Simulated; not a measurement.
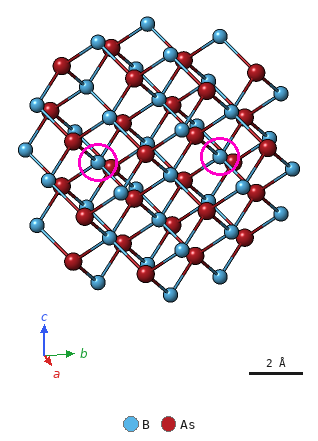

Perfect BAs. Style: ball-and-stick. Shown: the atoms within 5.7 Å of one point, slightly off an axis.

Computed with DFT, PBEsol, PAW, plane waves. Set-up: plane-wave cutoff 420 eV; k-point mesh 1 × 1 × 1; mesh shifted by (0.25, 0.25, 0.25); no spin polarisation. Fermi-Dirac smearing of 0.01 eV. The axes drawn are those of the host's conventional cell.

Two boron atoms are replaced by lithium, the two sites 4.8 Å apart at the ringed places, in charge state 0. The supercell has 64 sites, and the atoms are relaxed at the host's cell.

Q: Predict the relaxed surroundings of the defect.

A: One site: in the host the B atom has 4 As at 2.06 Å; the Li atom ends with 4 As at 2.18 to 2.22 Å. The other site: in the host the B atom has 4 As at 2.06 Å; the Li atom ends with 4 As at 2.18 to 2.22 Å. Of the host's atoms, an arsenic atom moves furthest from its site, by 0.17 Å.

The relaxed defect, seen from the same direction:

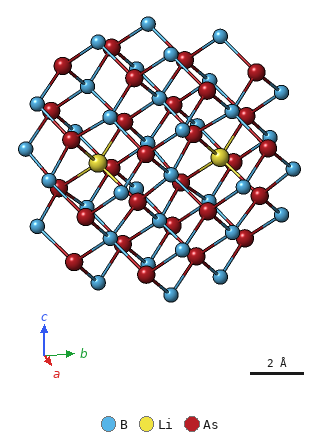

The PBEsol relaxation behind this (64 atoms in its input) took 11 s on one NVIDIA H100 GPU, with 4 threads of AMD EPYC 7R13. Command: `dft run in.yaml --threads 4 --pin off --max-ram 61750MiB --runs-dir r --events-out ev --progress --plain --backend cuda --devices 0, --max-vram 37GiB`. The machine was shared with other jobs. The program was a development build.
